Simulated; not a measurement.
This input was run:

```
crystal:
  lattice:
    - [5.4301065911, 0.0, 0.0]
    - [0.0, 5.4301065911, 0.0]
    - [0.0, 0.0, 5.4301065911]
  atoms:
    - { symbol: Lu, position: [0.5, 0.5, 0.0] }
    - { symbol: Lu, position: [0.0, 0.5, 0.5] }
    - { symbol: Lu, position: [0.5, 0.0, 0.5] }
    - { symbol: Tl, position: [0.0, 0.0, 0.0] }
    - { symbol: Au, position: [0.5, 0.5, 0.5] }
basis:
  ecutwfc: 420
kpoints:
  mp_grid: { grid: [8, 8, 8] }
  band_path:
    path:
      - [[0.0, 0.0, 0.0], [0.0, 0.5, 0.0], [0.5, 0.5, 0.0], [0.0, 0.0, 0.0], [0.5, 0.5, 0.5], [0.0, 0.5, 0.0]]
      - [[0.5, 0.5, 0.5], [0.5, 0.5, 0.0]]
    npoints: 14
hamiltonian:
  xc: pbe
scf:
  occupations: { method: gaussian, width: 0.1 }
  n_extra_bands: 12
output:
  forces: true
  stress: true
  eigenvalues: true
  populations: true
  dos: { projected: true, de: 0.02, nscf_kmesh: { grid: [10, 10, 10] } }
  bader: true
  write_density: true
  write_potential: true
  elf: true
  volumetric_format: npy
```

Run as:
```bash
dft run input.yaml --threads 1 --pin off --max-ram 2048MiB --backend cpu --events-out ev --progress --plain --runs-dir out
```

What does the calculation give for the electronic structure? The path is Γ–X–M–Γ–R–X|R–M.

A metal: bands cross the Fermi level along this path. At Γ the nearest levels lie 0.15 eV below and 0.77 eV above the Fermi level. The density of states at the Fermi level isn't well fixed here: it changes fast, and within 0.3 eV it runs from 4.7 to 11 per eV and cell. By projected weight, the states within 0.3 eV of the Fermi level are Lu (70 %) and Tl (25 %).

The structure is an invented one, so it need not be a known or stable phase. Spin-orbit coupling is left out, which matters for Tl and others. The run has no spin polarisation, and a density of states this high at the Fermi level may favour a magnetic state.

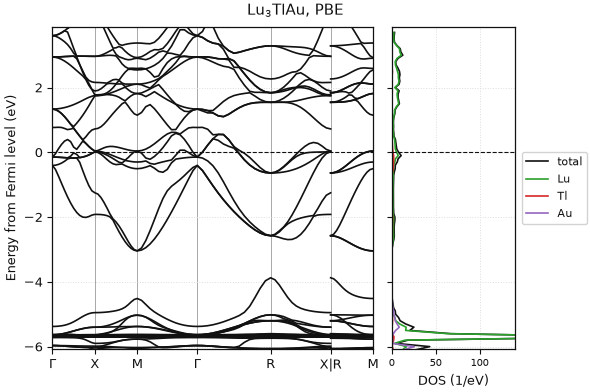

Band structure and density of states. Energies are counted from the Fermi level. The partial curves are projected on Löwdin-orthogonalised atomic shells.

Cost: the PBE single point behind this (5 atoms in its input) took 2.4 min on one thread of Arm Neoverse V1, with a peak memory of 0.79 GiB. The host was shared, so the time is rough. The program was a development build.
